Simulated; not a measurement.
# Correcting a cheap level on Si-containing radicals

The atomisation energy (no zero-point term) in kJ/mol of 6 Si-containing radicals: x at B3LYP-D4/def2-TZVPP, y at CCSD(T)/CBS estimate. Shapes, held fixed at every level: PBE0-D4/def2-TZVP. Flexible molecules stand in one conformer, not always the lowest. Programs: an electronic-structure code.

```
                     molecule  x (kJ/mol)  y (kJ/mol)
                   SiH(SiH3)2        2757        2755
                 B(CH3)(SiH3)        2911        2882
               SiH(OH)2(SiH2)        3008        3034
C2H5OSi (SMILES C=C[SiH2][O])        3312        3296
               SiH(CH2)(CH3)F        3708           ?
 C2H7O2Si (SMILES CO[Si](C)O)        4578        4587
```

Question: Fit y = c + s·x to the known rows and predict y for SiH(CH2)(CH3)F.

Answer: 
1. Means of the 5 rows: x = 3313.20, y = 3310.8.
2. Σ(Δx)² = 2163991, Σ(Δx·Δy) = 2180234, so the slope is 2180234/2163991 = 1.0075.
3. Intercept: 3310.8 − (1.0075) × 3313.20 = -27.2. The largest residual of the fit is 31.
4. SiH(CH2)(CH3)F: -27.2 + 1.0075 × 3708 = 3709 kJ/mol.

CCSD(T)/CBS estimate gives 3710 kJ/mol, so the prediction is off by -1 kJ/mol, within the largest residual. Uncorrected, B3LYP-D4/def2-TZVPP misses it by -2 kJ/mol, and the other rows by 16 on average. The line removes about 50 % of this miss. C2H7O2Si lies far out in x and weighs most in the slope. Left out in turn, the other rows are missed by 26 kJ/mol on average, worse than no correction. Open shells run unrestricted. The CBS estimate extrapolates MP2 from def2-TZVPP and def2-QZVPP and adds CCSD(T) − MP2 in the triple-zeta set, cores frozen.

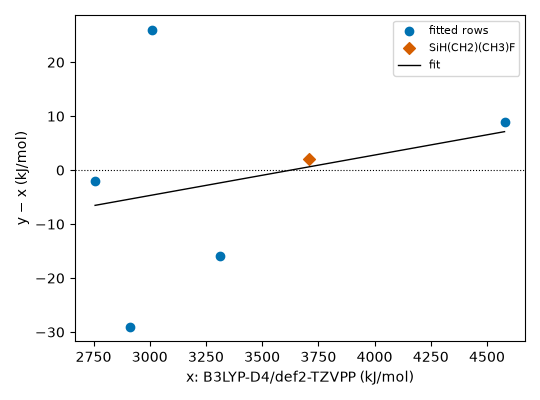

The correction y − x against x, with the fitted line and the withheld molecule.

Time and hardware: 6 of the runs behind this (B3LYP-D4/def2-TZVPP single point; inputs of 9 to 12 atoms) took 3 to 11 s of wall time each (median 4.7 s), on 2 to 4 threads of AMD EPYC 7R13 or Arm Neoverse V1 (where recorded). Launch command of the longest: `dft run in.yaml --threads 4 --pin off --events-out ev --progress --plain --max-ram 10444MiB`. Some hosts were shared, so the times are rough. The program was a development build.
